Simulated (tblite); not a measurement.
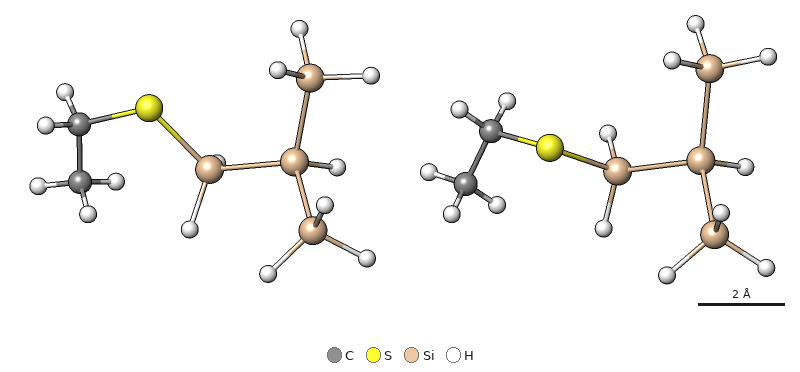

Two geometries of C2H14SSi4, drawn at one scale. One is the start of a relaxation, the other its converged end. Style: ball-and-stick. Shown at a tilt.

Theory: tblite 0.8.0, GFN2-xTB geometry optimisation, gas phase. 

> Which of the two is the end point?

The right one is the relaxed one. The largest move after the best rigid fit is that of the S atom, 1.03 Å. Largest moves by element: S 1.03 Å, H 1.01 Å, C 0.36 Å, Si 0.31 Å. Near-neighbour distances that change, for instance: Si–Si 2.221 → 2.333 Å, S–Si 2.120 → 2.158 Å, C–H 1.122 → 1.090 Å, H–Si 1.492 → 1.468 Å. Among the angles between lasting bonds that change: Si–Si–H 107.0° → 117.8°, Si–Si–H 108.4° → 118.8°, S–Si–Si 113.9° → 104.6°. Among other motions, groups turn about C–S by about 65°, Si–Si by about 35°, S–Si by about 25°. The energy falls by 0.749 eV in 101 geometry steps.

Timing: the GFN2-xTB geometry optimisation behind this (21 atoms in its input) took 1.1 s of wall time on one thread of Arm Neoverse V2, with a peak memory of 0.18 GiB. The host was shared with other jobs.
